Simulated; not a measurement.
## GaP (F-43m) under uniaxial strain along [001]

Wanted: the shifts of the zone-centre modes of GaP (F-43m) with strain.

Program: an electronic-structure code. Level of theory: DFT LDA, scalar-relativistic, plane waves, PAW; PAW set soft_1. Results are calculated unless marked as measured.

### 1. Set-up

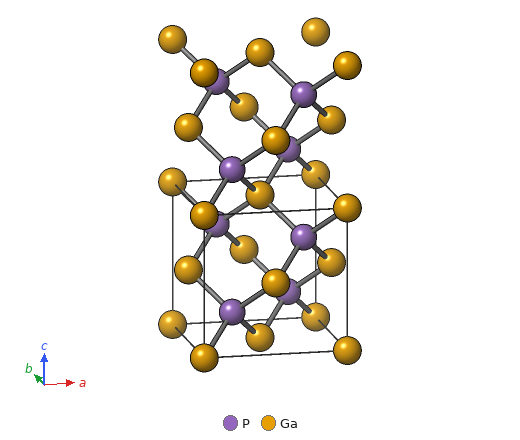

The cell as given, slightly off an axis (phosphorus purple, gallium orange). 1×1×2 cells are drawn. This picture shows the conventional cell, with its axes. Bonds to atoms that aren't drawn are left out. Some periodic images of atoms are drawn too.

Coordinates:

```cif
data_structure
_symmetry_space_group_name_H-M 'P 1'
_symmetry_Int_Tables_number 1
_cell_length_a 3.8541
_cell_length_b 3.8541
_cell_length_c 3.8541
_cell_angle_alpha 60.000
_cell_angle_beta 60.000
_cell_angle_gamma 60.000
_cell_volume 40.48
loop_
_atom_site_label
_atom_site_type_symbol
_atom_site_fract_x
_atom_site_fract_y
_atom_site_fract_z
_atom_site_occupancy
P1 P 0.75000 0.75000 0.75000 1
Ga2 Ga 0.00000 0.00000 0.00000 1
```

### 2. Relaxation

Harmonic phonons are second derivatives at a point where the forces vanish, and they are wanted at zero stress, so atoms and cell are relaxed first.

The input, input.yaml:

```yaml
crystal:
  lattice:
    - [0.0, 2.72525, 2.72525]
    - [2.72525, 0.0, 2.72525]
    - [2.72525, 2.72525, 0.0]
  atoms:
    - { symbol: P, position: [0.75, 0.75, 0.75] }
    - { symbol: Ga, position: [0.0, 0.0, 0.0] }
kpoints:
  mp_grid: { grid: [8, 8, 8] }
hamiltonian:
  xc: lda
  pseudopotentials: { kind: paw, paw: { folder: soft_1 }, xc_functional: pbe }
scf:
  occupations: { method: gaussian, width: 0.02 }
output:
  forces: true
  stress: true
  eigenvalues: true
  write_density: true
  write_potential: true
  elf: true
  volumetric_format: npy
relax:
  adjacent_minimum: "off"
  f_tol: 0.005
  max_steps: 80
  cell: { stress_tol: 0.05 }
```

Started as:

```
$ dft run input.yaml --threads 4 --pin off --max-ram 10240MiB --backend cpu --events-out ev --progress --plain --runs-dir out
```

Numbers of over 12 decimals in the logs are rounded to 6 here.

The log of the run:

```text
Engine: dft, aarch64-unknown-linux-gnu
Pseudopotentials: kind: paw
Pseudopotential: P, paw, valence charge 5, recommended cutoff 420 eV (normal), soft_1/P.paw
Pseudopotential: Ga, paw, valence charge 13, recommended cutoff 420 eV (normal), soft_1/Ga.paw
Functional definition: SPW92
  exchange = slater_x
  correlation = pw_c
Crystal: 2 atoms, lattice volume = 40.481 Å³
Basis set: ecut = 420 eV, 749 PW (Γ)
Bands: 13, of which v1, the nominal top of the filled ones, is band 9 counted from 1 (8 counted from 0)
Symmetry: 24 space group operations
Space group: F-43m (ITA 216), of the structure as read, at distance tolerance 3.4e-5 Å
k-points: 29 of 512 (time reversal used)
Non-local potential: P, projectors of the file, l = 0: 2, l = 1: 2, l = 2: 1
Non-local potential: Ga, projectors of the file, l = 0: 2, l = 1: 2, l = 2: 3, l = 3: 1
PAW form: soft (Blöchl's): semilocal exchange-correlation on the pseudo side does not see the compensation charge
PAW frozen core: P, regenerated for the run's functional, and the local potential with it (the file was generated under x = pbe(κ = 0.804, μ = 0.219515), c = pbe(β = 0.066725))
PAW frozen core: Ga, regenerated for the run's functional, and the local potential with it (the file was generated under x = pbe(κ = 0.804, μ = 0.219515), c = pbe(β = 0.066725))
PAW one-centre angular grid: P, 110 points (default); XC on 64 Gauss nodes
PAW one-centre angular grid: Ga, 590 points (default); XC on 64 Gauss nodes
Initial density: superposition of atomic densities (chi_scale 0.1, normalization cell, long waves kept (reshape's long-wave potential 0.00 eV rms))
Initial wavefunctions: pseudopotential atomic-orbital guess
Functional: x = slater, c = lda
SCF iter   1: F=—  HF=-4433.942967 eV  |F-HF|=—  |Δ(HF+E_count)|=         —  Δρ=4.35e-2  dr2=6.37e-1  ethr=3.10e-3  ⟨swp⟩=6.3  Hψ=2616  notcnv=0
preconditioner: auto → none  [insulator: Δε(μ)=1.791 eV  Ē_g=15.372 eV  σ=0.020 eV  W_gap=1.00  n_scr=14 (ndim 8)  ℏωp=24.8 eV  f_vac=0.000  D(μ)=0.00/eV (n_scr^D=0)  ε∞_Penn≈3.6]
SCF iter   2: F=—  HF=-4433.776778 eV  |F-HF|=—  |Δ(HF+E_count)|=   1.66e-1  Δρ=1.99e-2  dr2=9.03e-2  ethr=3.10e-3  ⟨swp⟩=2.1  Hψ=747  notcnv=0
SCF iter   3: F=—  HF=-4433.763041 eV  |F-HF|=—  |Δ(HF+E_count)|=   1.37e-2  Δρ=5.15e-3  dr2=1.12e-2  ethr=5.02e-4  ⟨swp⟩=3.1  Hψ=754  notcnv=0
SCF iter   4: F=—  HF=-4433.758810 eV  |F-HF|=—  |Δ(HF+E_count)|=   4.23e-3  Δρ=2.18e-3  dr2=6.88e-4  ethr=6.22e-5  ⟨swp⟩=3.0  Hψ=846  notcnv=0
SCF iter   5: F=—  HF=-4433.758506 eV  |F-HF|=—  |Δ(HF+E_count)|=   3.04e-4  Δρ=5.05e-4  dr2=4.02e-5  ethr=3.82e-6  ⟨swp⟩=2.0  Hψ=720  notcnv=0
SCF iter   6: F=—  HF=-4433.758506 eV  |F-HF|=—  |Δ(HF+E_count)|=   1.44e-7  Δρ=2.83e-5  dr2=1.86e-7  ethr=2.23e-7  ⟨swp⟩=2.4  Hψ=481  notcnv=0
SCF iter   7: F=-4433.758506 eV  HF=-4433.758506 eV  |F-HF|=1.69e-9  |Δ(HF+E_count)|=   8.58e-8  Δρ=5.83e-6  dr2=6.75e-9  ethr=5.56e-10  ⟨swp⟩=10.4  Hψ=2962  notcnv=0
SCF 1 converged in 7 iterations: F = -4433.758506 eV  dr2 = 6.75e-9
  greatest PAW one-centre occupation: 0.994 electrons in one spin orbital (limit 2), on the Ga atom at site 1 (counted from 0), in its partial waves of l = 2
relax step   1: F+E_penalty+E_count = -4433.75850600 eV  Δ(F+E_penalty+E_count) = +0.000e0 eV  max|allowed force component| = 1.284e-16 eV/Å  Δτ_max = 0.0000 Å  P = -2.743 GPa  Ω = 40.481 Å³  (7 SCF iters, dr2 threshold 1.00e-7 eV, accepted)
Crystal: 2 atoms, lattice volume = 39.562 Å³
Initial density: handed on by an earlier stage of this run
Initial wavefunctions: those handed on with the density
iter 1 solved again at ethr=4.46e-6 eV; its pass at ethr=3.10e-3 eV (dr2=8.02e-4 eV) is discarded
SCF iter   1: F=—  HF=-4433.769372 eV  |F-HF|=—  |Δ(HF+E_count)|=         —  Δρ=1.26e-3  dr2=8.98e-4  ethr=4.46e-6  ⟨swp⟩=2.0  Hψ=2861  notcnv=0
preconditioner: auto → none  [insulator: Δε(μ)=1.470 eV  Ē_g=15.589 eV  σ=0.020 eV  W_gap=1.00  n_scr=14 (ndim 8)  ℏωp=25.0 eV  f_vac=0.002  D(μ)=0.00/eV (n_scr^D=0)  ε∞_Penn≈3.6]
SCF iter   2: F=—  HF=-4433.769085 eV  |F-HF|=—  |Δ(HF+E_count)|=   2.87e-4  Δρ=4.55e-4  dr2=8.34e-5  ethr=4.46e-6  ⟨swp⟩=2.0  Hψ=480  notcnv=0
SCF iter   3: F=—  HF=-4433.769068 eV  |F-HF|=—  |Δ(HF+E_count)|=   1.64e-5  Δρ=1.31e-4  dr2=6.36e-6  ethr=4.63e-7  ⟨swp⟩=2.5  Hψ=499  notcnv=0
SCF iter   4: F=—  HF=-4433.769067 eV  |F-HF|=—  |Δ(HF+E_count)|=   9.72e-7  Δρ=4.69e-5  dr2=4.50e-7  ethr=3.53e-8  ⟨swp⟩=2.0  Hψ=638  notcnv=0
SCF iter   5: F=-4433.769067 eV  HF=-4433.769067 eV  |F-HF|=1.07e-8  |Δ(HF+E_count)|=   1.73e-7  Δρ=1.41e-5  dr2=4.71e-8  ethr=1.11e-9  ⟨swp⟩=10.8  Hψ=3056  notcnv=0
SCF 2 converged in 5 iterations: F = -4433.769067 eV  dr2 = 4.71e-8
relax step   2: F+E_penalty+E_count = -4433.76906728 eV  Δ(F+E_penalty+E_count) = -1.056e-2 eV  max|allowed force component| = 4.452e-17 eV/Å  Δτ_max = 0.0000 Å  P = -0.860 GPa  Ω = 39.562 Å³  energy of the carried Pulay correction = +1.152e-4 eV  (5 SCF iters, dr2 threshold 2.00e-7 eV, accepted)
Crystal: 2 atoms, lattice volume = 39.156 Å³
iter 1 solved again at ethr=9.43e-7 eV; its pass at ethr=3.10e-3 eV (dr2=1.70e-4 eV) is discarded
SCF iter   1: F=—  HF=-4433.770216 eV  |F-HF|=—  |Δ(HF+E_count)|=         —  Δρ=5.77e-4  dr2=1.87e-4  ethr=9.43e-7  ⟨swp⟩=2.7  Hψ=2766  notcnv=0
preconditioner: auto → none  [insulator: Δε(μ)=1.438 eV  Ē_g=15.633 eV  σ=0.020 eV  W_gap=1.00  n_scr=14 (ndim 8)  ℏωp=25.2 eV  f_vac=0.002  D(μ)=0.00/eV (n_scr^D=0)  ε∞_Penn≈3.6]
SCF iter   2: F=—  HF=-4433.770157 eV  |F-HF|=—  |Δ(HF+E_count)|=   5.89e-5  Δρ=2.10e-4  dr2=1.74e-5  ethr=9.43e-7  ⟨swp⟩=2.0  Hψ=479  notcnv=0
SCF iter   3: F=—  HF=-4433.770154 eV  |F-HF|=—  |Δ(HF+E_count)|=   3.48e-6  Δρ=6.36e-5  dr2=1.51e-6  ethr=9.69e-8  ⟨swp⟩=2.2  Hψ=495  notcnv=0
SCF iter   4: F=-4433.770154 eV  HF=-4433.770154 eV  |F-HF|=1.87e-7  |Δ(HF+E_count)|=   2.53e-7  Δρ=2.49e-5  dr2=1.21e-7  ethr=1.11e-9  ⟨swp⟩=12.2  Hψ=3228  notcnv=0
SCF 3 converged in 4 iterations: F = -4433.770154 eV  dr2 = 1.21e-7
  Residual-converged pass: ⟨swp⟩=1.1  Hψ=495  notcnv=0  max |occ|·‖R‖ = 7.0e-9 eV (tolerance 1.0e-8 eV)  dr2=1.21e-7  dr2_onsite=1.26e-7  max |Δocc| = 0.0e0
relax step   3: F+E_penalty+E_count = -4433.77015352 eV  Δ(F+E_penalty+E_count) = -1.086e-3 eV  max|allowed force component| = 2.255e-17 eV/Å  Δτ_max = 0.0000 Å  P = +0.052 GPa  Ω = 39.156 Å³  energy of the carried Pulay correction = +1.669e-4 eV  (4 SCF iters, dr2 threshold 2.00e-7 eV, accepted)
[...]
relax step   4: F+E_penalty+E_count = -4433.77015442 eV  Δ(F+E_penalty+E_count) = -8.992e-7 eV  max|allowed force component| = 4.857e-17 eV/Å  Δτ_max = 0.0000 Å  P = +0.000 GPa  Ω = 39.178 Å³  energy of the carried Pulay correction = +1.640e-4 eV  (4 SCF iters, dr2 threshold 6.84e-9 eV, accepted)
Initial wavefunctions: pseudopotential atomic-orbital guess (no wavefunctions were taken with the density)
iter 1 solved again at ethr=1.52e-6 eV; its pass at ethr=3.10e-3 eV (dr2=2.74e-4 eV) is discarded
SCF iter   1: F=—  HF=-4433.769988 eV  |F-HF|=—  |Δ(HF+E_count)|=         —  Δρ=3.15e-5  dr2=1.18e-7  ethr=1.52e-6  ⟨swp⟩=2.7  Hψ=3592  notcnv=0
eigensolver tolerance schedule: the retry pair's looser diagonalisation over-reported the residual by 2323.61 of it (diagonalisation noise at an unbounded share of the residual, at the tolerance the schedule requests for it); recorded, not acted on — ethr = c·dr2/N_el stays at c = 1.0e-1
SCF iter   2: F=—  HF=-4433.769989 eV  |F-HF|=—  |Δ(HF+E_count)|=   5.36e-7  Δρ=2.52e-5  dr2=1.04e-7  ethr=6.55e-10  ⟨swp⟩=3.6  Hψ=814  notcnv=0
SCF iter   3: F=—  HF=-4433.769989 eV  |F-HF|=—  |Δ(HF+E_count)|=   1.38e-8  Δρ=6.19e-6  dr2=1.95e-8  ethr=5.78e-10  ⟨swp⟩=2.0  Hψ=636  notcnv=0
SCF iter   4: F=—  HF=-4433.769989 eV  |F-HF|=—  |Δ(HF+E_count)|=   1.97e-8  Δρ=8.57e-7  dr2=1.01e-10  ethr=1.08e-10  ⟨swp⟩=2.0  Hψ=636  notcnv=0
SCF iter   5: F=-4433.769989 eV  HF=-4433.769989 eV  |F-HF|=9.09e-13  |Δ(HF+E_count)|=  8.19e-12  Δρ=1.78e-7  dr2=5.12e-12  ethr=1.00e-12  ⟨swp⟩=7.7  Hψ=2069  notcnv=0
SCF 5 converged in 5 iterations: F = -4433.769989 eV  dr2 = 5.12e-12
relax step   5: F+E_penalty+E_count = -4433.76998868 eV  Δ(F+E_penalty+E_count) = +1.657e-4 eV  max|allowed force component| = 4.163e-17 eV/Å  Δτ_max = 0.0000 Å  P = -0.001 GPa  Ω = 39.178 Å³  stress off target by 1.13e-3 GPa  SCF on the basis re-selected at this cell (its energy is not comparable with the rows above)  (5 SCF iters)
basis re-selected at this cell: Δ(F+E_penalty+E_count) = +1.657e-4 eV, ΔP = -0.002 GPa vs the last step (what re-selecting the basis moved, of the pressure what is left beyond the Pulay correction that the steps carried, after the strain that the cell walked since its last selection, with what the two solves' SCF thresholds leave and, on support functions, any second-order correction that the steps lacked; it is no m [...]
SCF converged after 5 iterations
Free energy (F): -4433.769989 eV
Harris-Foulkes:  -4433.769989 eV  (|F-HF|=9.09e-13)
Internal energy: -4433.769989 eV  (E = F + TS)
E sigma→0 (E₀):  -4433.769989 eV
Fermi energy:    7.961660 eV
--- Per-component energies (eV) ---
  E_band       = -58.601960
  E_kinetic    = 182.113094
  E_local      = -1658.795357  (includes V_loc(G=0)·N_el)
  E_nonlocal   = -57.270870
  E_hartree    = 1006.425471
  E_xc         = -135.942082
  E_vxc        = -118.581420  (∫ρ·V_xc dr)
  E_paw        = -2445.114668  (= ΣΔE_a)
  E_vpaw       = -418.918163  (= ΣTr[D̂ρ^β])
  E_aug_tail   = -0.000182  (compensation charges beyond the density's cutoff)
  E_ewald      = -1327.031228
  E_core_change = 1.845833  (= ΣΔE_core)
  E_smearing   = -0.000000  (= −TS)
  E_closure    = 0.000000  (closes the sum)
  Σ components = -4433.769989   (vs F -4433.769989, Δ=0.00e0)
--- Forces (eV/Å), atoms counted from 1 ---
  atom   1  P      0.00000000    -0.00000000    -0.00000000
  atom   2  Ga    -0.00000000    -0.00000000    -0.00000000
  max |Σ_I F_I| component: 1.17e-16 eV/Å
--- Stress (GPa, compression-positive) ---
       -0.001126      -0.000000       0.000000
        0.000000      -0.001126       0.000000
        0.000000       0.000000      -0.001126
  P = ⅓ Tr σ = -0.0011 GPa (-0.011 kbar)
--- Band table (eV; the first three rows and the last of 29) ---
  k-point 0: bands = [... 5 lower, -5.5218, 7.2465, 7.2465, 7.2465, 9.1264, 11.0243, 11.0243, 11.0243]
  k-point 1: bands = [... 5 lower, -5.3106, 5.5643, 7.0000, 7.0000, 9.7031, 11.3918, 11.3918, 11.6614]
  k-point 2: bands = [... 5 lower, -4.7103, 3.2370, 6.5427, 6.5427, 9.3482, 11.9111, 11.9111, 13.5939]
  k-point 28: bands = [... 5 lower, -2.2607, 0.4620, 3.4688, 3.6118, 11.8454, 12.1517, 13.2438, 13.3036]
--- Relaxed structure (4 steps of the walk, 4 accepted, 1 SCFs on fresh bases) ---
  F+E_penalty+E_count = -4433.76998868 eV   max|allowed force component| = 4.163e-17 eV/Å   (the final SCF, on the basis selected at the relaxed cell)
  cell:  # Å, volume = 39.1785 Å³
    - [0, 2.695706, 2.695706]
    - [2.695706, 0, 2.695706]
    - [2.695706, 2.695706, 0]
  atoms:
    - { symbol: P, position: [0.75, 0.75, 0.75] }
    - { symbol: Ga, position: [0, 0, 0] }
```

The job ended after 3.4 s (4 threads of Arm Neoverse V1, shared host; peak memory 0.32 GiB).

Step by step:

```csv
step,energy less that of the first step (eV),largest force component (eV/Å),pressure (GPa),volume (Å³)
1,0.0000,0.0000,-2.74,40.48
2,-0.0106,0.0000,-0.86,39.56
3,-0.0116,0.0000,0.05,39.16
4,-0.0116,0.0000,0.00,39.18
5*,-0.0115,0.0000,0.00,39.18
```

Relaxation steps marked * repeat the geometry before them on a plane-wave basis chosen anew for their cell, so energy and pressure can jump there.

The run keeps the 24 symmetry operations that it works with, so distortions that break them were not tested.

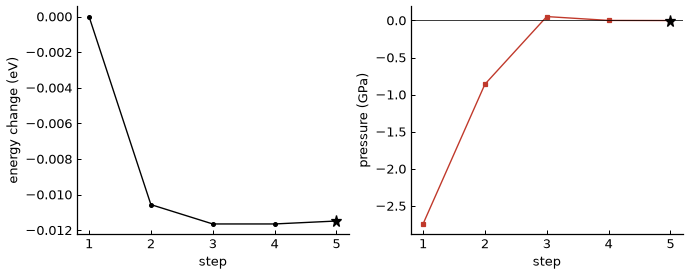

Energy and pressure along the relaxation. Stars mark steps on a basis chosen anew.

```csv
"conventional cell, symmetrised",before,after,change
a (Å),5.451,5.391,-1.1 %
b (Å),5.451,5.391,-1.1 %
c (Å),5.451,5.391,-1.1 %
volume (Å³/atom),20.24,19.59,-3.2 %
```

The relaxed structure:

```xyz
2
Lattice="0.0000 2.6957 2.6957 2.6957 0.0000 2.6957 2.6957 2.6957 0.0000" Properties=species:S:1:pos:R:3 pbc="T T T"
P     4.0436    4.0436    4.0436
Ga    0.0000    0.0000    0.0000
```

Numbers from this step:

- pressure: -0.001126 GPa
- gap on the k-mesh: 1.430 eV
- volume per atom: 19.59 Å³

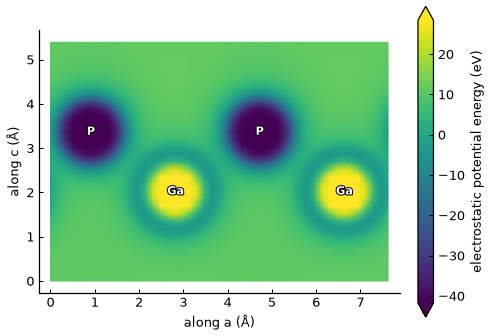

Electrostatic potential energy in the ac plane of a cell with a along [110], b along [-110] and c along [001] of the cube at fractional y = 0.000, with atoms of P and Ga within 0.2 Å of it. With pseudopotentials it is smooth inside the atoms' cores, unlike the true potential. The map starts off the cell's origin, so that atoms lie inside it.

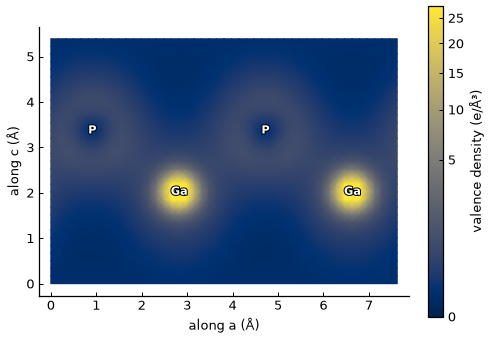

Valence density in the ac plane of a cell with a along [110], b along [-110] and c along [001] of the cube at fractional y = 0.000, with atoms of P and Ga within 0.2 Å of it. It is the smooth field of the valence electrons, not physical close to the nuclei. The map starts off the cell's origin, so that atoms lie inside it. The colour scale is stretched toward low values.

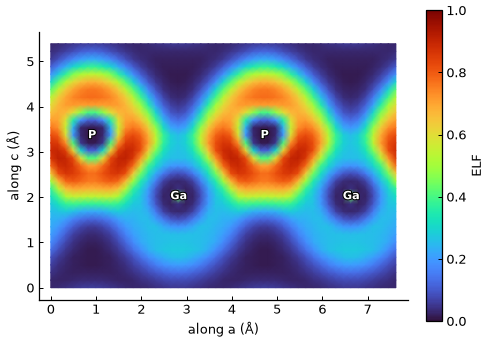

ELF in the ac plane of a cell with a along [110], b along [-110] and c along [001] of the cube at fractional y = 0.000, with atoms of P and Ga within 0.2 Å of it. It is the smooth field of the valence electrons, not physical close to the nuclei. The map starts off the cell's origin, so that atoms lie inside it.

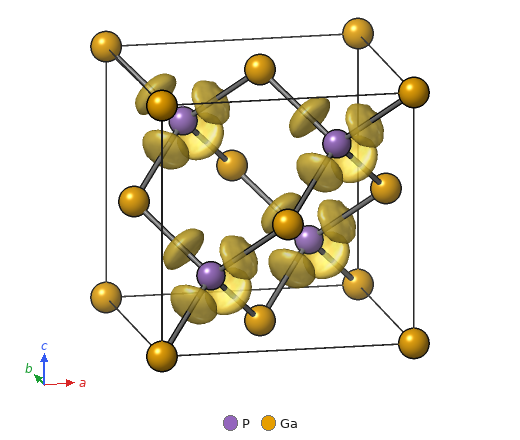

Surface of ELF = 0.83. Bonds to atoms that aren't drawn are left out.

In this step the volume went from 20.24 to 19.59 Å³/atom.

### 3. Tight relaxation

A first tight relaxation and response on 8×8×8 k points, not shown, drew a warning on the mesh, so the tight relaxation is repeated on 12×12×12 points.

The input, input.yaml:

```yaml
crystal:
  lattice:
    - [0.0, 2.6957056917, 2.6957056917]
    - [2.6957056917, 0.0, 2.6957056917]
    - [2.6957056917, 2.6957056917, 0.0]
  atoms:
    - { symbol: P, position: [0.75, 0.75, 0.75] }
    - { symbol: Ga, position: [0.0, 0.0, 0.0] }
kpoints:
  mp_grid: { grid: [12, 12, 12] }
hamiltonian:
  xc: lda
  pseudopotentials: { kind: paw, paw: { folder: soft_1 }, xc_functional: pbe }
scf:
  occupations: { method: fixed }
output:
  forces: true
  stress: true
  eigenvalues: true
relax:
  adjacent_minimum: "off"
  f_tol: 0.001
  max_steps: 60
  cell: { stress_tol: 0.01 }
```

The log of the run:

```text
[...]
Crystal: 2 atoms, lattice volume = 39.178 Å³
Basis set: ecut = 420 eV, 749 PW (Γ)
Bands: 13, of which v1, the nominal top of the filled ones, is band 9 counted from 1 (8 counted from 0)
Symmetry: 24 space group operations
[...]
k-points: 72 of 1728 (time reversal used)
[...]
k-point 71: bands = [... 5 lower, -2.2624, 0.4614, 3.4679, 3.6110, 11.8446, 12.1506, 13.2433, 13.3031]
--- Relaxed structure (1 steps of the walk, 1 accepted, 1 SCFs on fresh bases) ---
[...]
cell:  # Å, volume = 39.1785 Å³
    - [0.0, 2.6957056917, 2.6957056917]
    - [2.6957056917, 0.0, 2.6957056917]
    - [2.6957056917, 2.6957056917, 0.0]
  atoms:
    - { symbol: P, position: [0.750000, 0.750000, 0.750000] }
    - { symbol: Ga, position: [0.0, 0.0, 0.0] }
[key lines of the parts left out:]
SCF converged after 6 iterations
Free energy (F): -4433.772763 eV
Fermi energy:    7.244813 eV
P = ⅓ Tr σ = 0.0023 GPa (0.023 kbar)
```

Run time: 3 s. Hardware: 4 threads; peak memory 0.35 GiB; 11 s of CPU time.

Little changed from the start: no atom moved by 0.005 Å and no cell edge by 0.1 %.

This step gave:

- pressure: 0.002337 GPa
- gap on the k-mesh: 1.387 eV

The forces vanish by symmetry and the pressure is 0.002 GPa, within the tolerances set. The cell now holds 19.59 Å³/atom.

[end of part 1 of 3]

[Logs are printed without paths, hosts, clocks, repeated set-up lines and the standing remarks that a program may print on its own settings, such as how far it seeks lower states.]

[Hosts, paths, dates, database ids (printed as entryN), source tags and the programs' standing remarks are cut or masked in the printed files.]
